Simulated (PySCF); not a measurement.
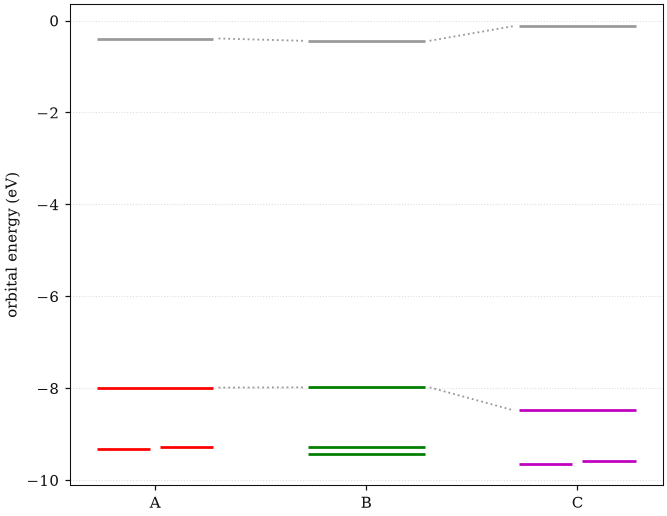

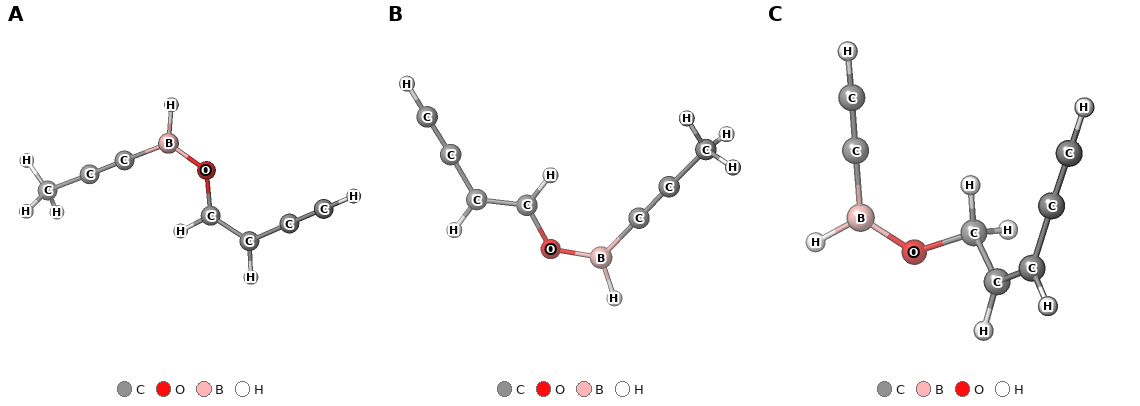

Related molecules: A is C₇H₇BO, SMILES C#C/C=C\OBC#CC; B is C₇H₇BO, SMILES C#C/C=C/OBC#CC; C is C₇H₇BO, SMILES C#CBOC/C=C\C#C. Frontier orbital energies, CAM-B3LYP/def2-SVPD, PySCF, at a GFN2-xTB geometry (no frequency check); drawn are at most three filled levels and, in grey, the LUMO with any level within 0.03 eV of it; dotted lines join the HOMOs and the LUMOs.

What does the change do to the frontier levels?

From A to B the HOMO hardly moves and the LUMO hardly moves, so the separation goes from 7.60 to 7.54 eV. From A to C the HOMO falls by 0.50 eV and the LUMO rises by 0.27 eV, so the separation goes from 7.60 to 8.37 eV.

Limits of at least one run: one conformer of a flexible molecule; the tight-binding geometry is rougher than a DFT one and adds to the error.

Time and hardware: 3 timed runs behind this (TDDFT CAM-B3LYP/def2-SVPD; inputs of 16 atoms) took 56 to 64 s of wall time each, on one thread of Arm Neoverse V1. The hosts were shared with other jobs, which can slow a run.
